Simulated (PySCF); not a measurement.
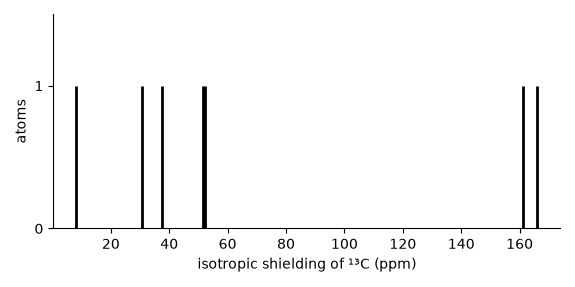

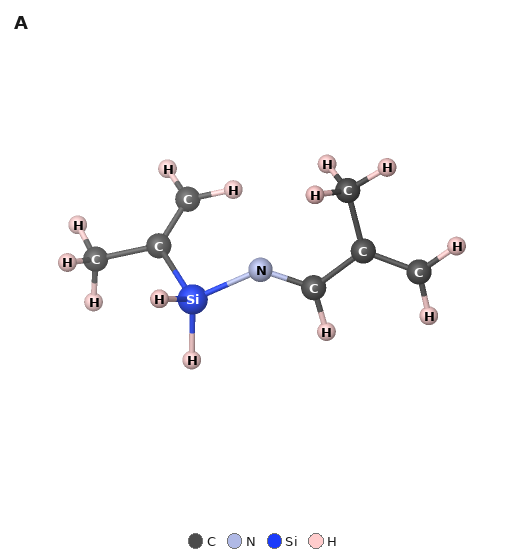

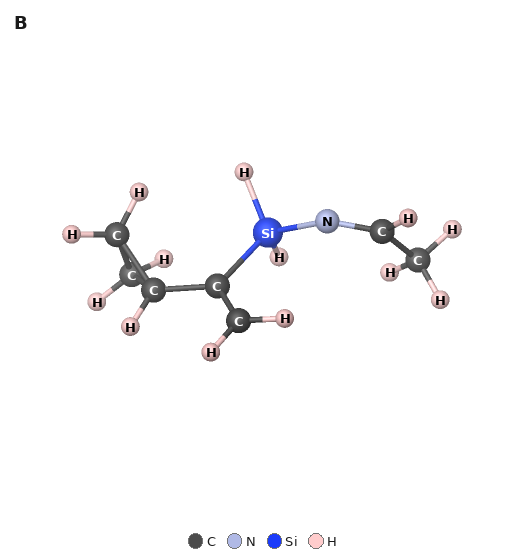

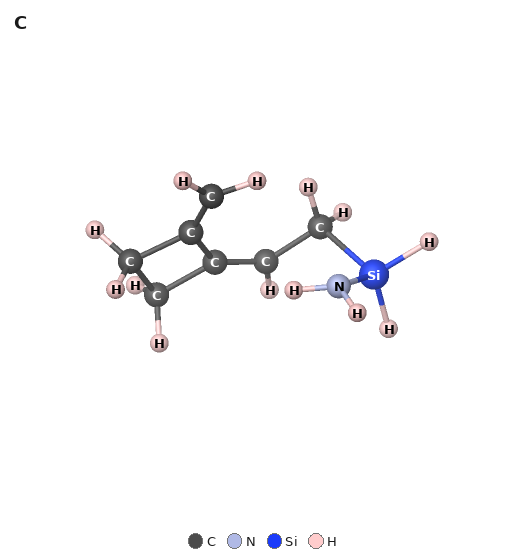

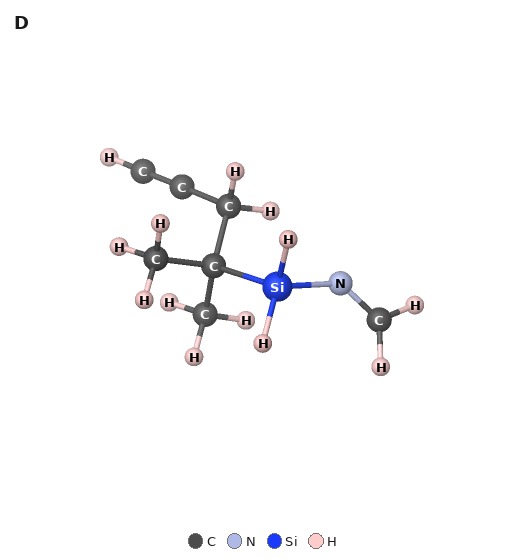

The sticks are computed shieldings of one of the molecules, for one fixed geometry (GFN2-xTB) with near-equal lines merged to their mean. Low shielding means a high chemical shift. Method: GIAO PBE0/pcSseg-1 NMR shielding, non-relativistic, gas phase (PySCF 2.14.0).

Question: Match the spectrum to a structure.

Answer: A, `C=C(C)/C=N/[SiH2]C(=C)C`. Its 7 C atoms give lines at 8.1, 30.5, 37.6, 51.5, 52.1, 161.0, 166.1 ppm.

The geometry is semi-empirical. Around Si such bond lengths and angles can be off by a tenth of an ångström or more and by several degrees, and values that hang on the shape move with them.

Time and hardware: 4 timed runs behind this (PBE0/pcSseg-1 NMR shielding; inputs of 22 atoms) needed 2.1 to 2.6 min of wall time each, on one thread of Intel Xeon at 2.5 GHz. The hosts were shared with other jobs, which can slow a run.
